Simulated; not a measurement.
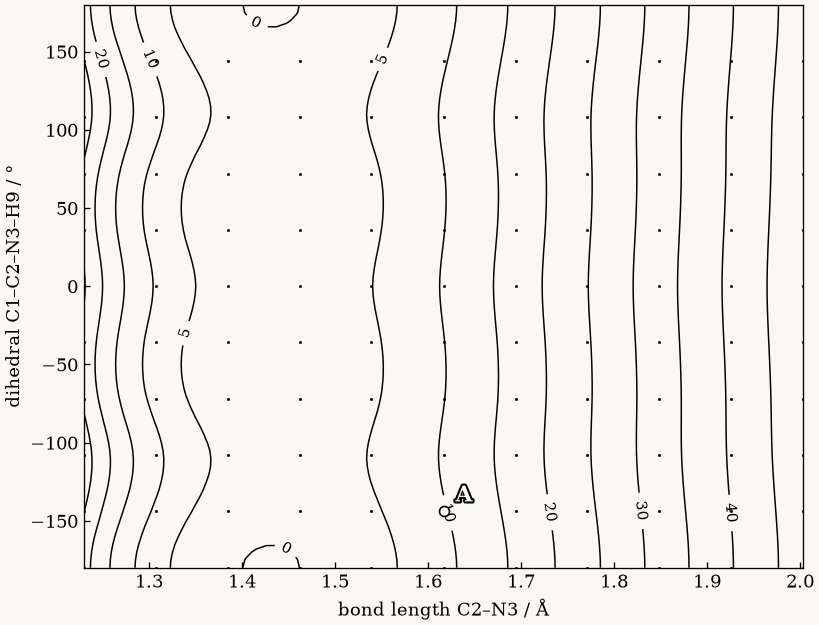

C₂H₆N, SMILES CC[NH], spin multiplicity 2. 
- The first coordinate is: bond length C2–N3; the second: dihedral C1–C2–N3–H9.
- Nothing is relaxed (all other coordinates rigid).
- Grid: 11 × 10 points.
- Points are written as (first, second).
- Energies are in kcal/mol, from the lowest grid point.
- Theory: UKS PBE0-D4/def2-TZVP.

Drawn: contour lines labelled in kcal/mol, dots at the grid points, the point A. Between grid points the surface is interpolated.

> Which way does the force act at A, and how strong is it?

A, at (1.617 Å, −144°), is not a stationary point. The computed force is 80 kcal/mol for each Å towards smaller values of bond length C2–N3 and 0.036 kcal/mol for each degree towards smaller values of dihedral C1–C2–N3–H9.

Cost: the run behind this (9 atoms in its input) needed 9.2 min on one thread of Arm Neoverse V2. The host was shared, so the time is rough. The program was a development build.
